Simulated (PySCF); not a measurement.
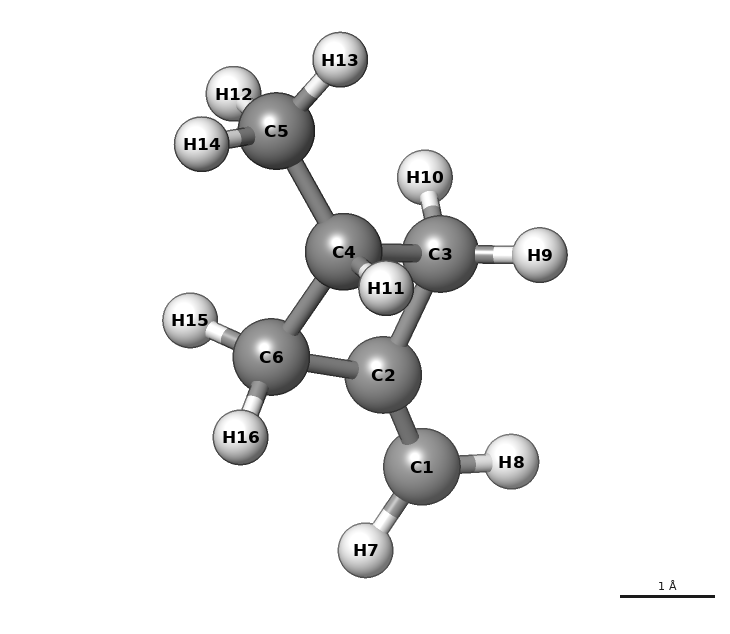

The geometry was computed by an optimisation with PBE0-D3(BJ)/def2-SVP. No frequency run is at hand to confirm it as a minimum.

Give the bond lengths.

| bond | length (Å) | order |
| --- | --- | --- |
| C1–C2 | 1.330 | double |
| C1–H7 | 1.094 | single |
| C1–H8 | 1.094 | single |
| C2–C3 | 1.512 | single |
| C2–C6 | 1.512 | single |
| C3–C4 | 1.552 | single |
| C3–H9 | 1.101 | single |
| C3–H10 | 1.104 | single |
| C4–C5 | 1.512 | single |
| C4–C6 | 1.552 | single |
| C4–H11 | 1.102 | single |
| C5–H12 | 1.103 | single |
| C5–H13 | 1.102 | single |
| C5–H14 | 1.102 | single |
| C6–H15 | 1.104 | single |
| C6–H16 | 1.101 | single |

Run time: the PBE0-D3(BJ)/def2-SVP geometry optimisation behind this (16 atoms in its input) took 40 s (wall time) on one thread of Arm Neoverse V2, with a peak memory of 0.57 GiB. The host was shared with other jobs, which can slow a run.
